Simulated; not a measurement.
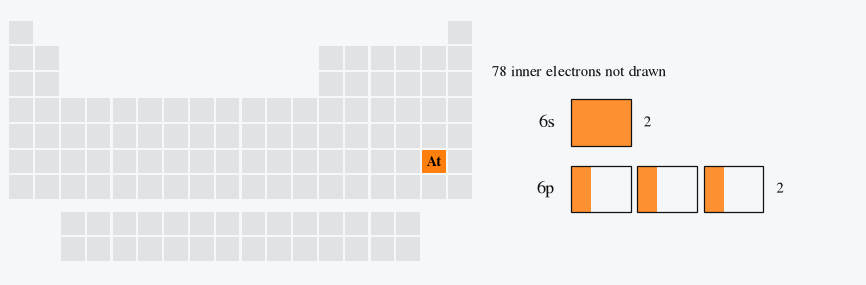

Fig. 1: Left, the place of astatine in the periodic table; right, the outer shells as the input fills them: a box for each of the 2l + 1 orbitals, shaded by the share of the shell that is filled, with the electron count at the right.

**Atomic calculation for At³⁺**

System: At³⁺ (Z = 85, 82 electrons) in the configuration [Xe] 4f14 5d10 6s2 6p2 (high spin).
Method: scalar-relativistic Kohn-Sham, LDA (Slater exchange, Perdew-Wang correlation), spin-polarised, spherical densities, point nucleus (the in-house radial solver).

### The input
```
Z 85
configuration [Hg] 6p2
relativity scalar-relativistic
functional lda,pw
spin polarised
nucleus point
c 137.035999084
mesh_step 0.02
max_iterations 71
```

Energies in input and log are in hartree, lengths in bohr.

Hardware: 1 thread of Arm Neoverse V2, 108 GiB of memory available, shared host.

Launched within a batch (the task file carries these settings):
```bash
python <driver script> task.json out
```

### Output
```
1s      1   1.0000       -3524.32395042
2s      1   1.0000        -639.88761857
2p      1   3.0000        -544.42463854
3s      1   1.0000        -156.96002640
3p      1   3.0000        -129.88995546
3d      1   5.0000        -103.54850045
4s      1   1.0000         -37.79512432
4p      1   3.0000         -28.93080842
4d      1   5.0000         -19.07330110
4f      1   7.0000          -8.28100944
5s      1   1.0000          -7.97832302
5p      1   3.0000          -5.41047855
5d      1   5.0000          -2.56882889
6s      1   1.0000          -1.77366153
6p      1   2.0000          -1.22350380
1s      2   1.0000       -3524.32196554
2s      2   1.0000        -639.88665112
2p      2   3.0000        -544.42321216
3s      2   1.0000        -156.95880203
3p      2   3.0000        -129.88861500
3d      2   5.0000        -103.54726741
4s      2   1.0000         -37.79319323
4p      2   3.0000         -28.92871730
4d      2   5.0000         -19.07100563
4f      2   7.0000          -8.27852330
5s      2   1.0000          -7.97307112
5p      2   3.0000          -5.40435426
5d      2   5.0000          -2.55586728
6s      2   1.0000          -1.72533052
6p      2   0.0000          -1.16822498
Etot -22853.86767547383
Ekin 26120.88786693342
Encl -57201.4524793719
Eh 8624.984730851225
Exc -398.28779388657244
err 5.3090713480581846e-09
it 15
```

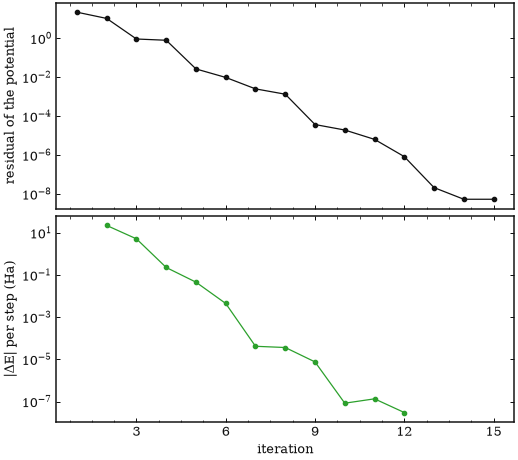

Fig. 2: Convergence: residual of the potential and change of the energy from step to step (the smallest changes aren't drawn) against the iteration. The residual falls almost steadily, with no more than small rises or pauses. It goes from 22 to 5.3×10⁻⁹ in 15 steps.

### What the run reported

- outcome: converged
- total energy: −22853.8677 hartree
- kinetic energy: 26120.8879 hartree
- electron–nucleus energy: −57201.4525 hartree
- Hartree energy: 8624.9847 hartree
- exchange–correlation energy: −398.287794 hartree
- radius at density 0.001 e/bohr³: 3.75 bohr
- SCF iterations: 15

### What is odd here

A numerical setting was moved from its usual value: mesh step h = 0.02. The program ran to the end, and its total energy equals that of the same run with the usual input (−22853.86768 hartree) within 10⁻⁵ hartree, so the oddity leaves no trace in it.

Cost: of two timed runs behind this, the shorter took 0.14 s of wall time and the longer 0.32 s, on one thread of Arm Neoverse V2. The machines were shared with other jobs, which can slow a run.
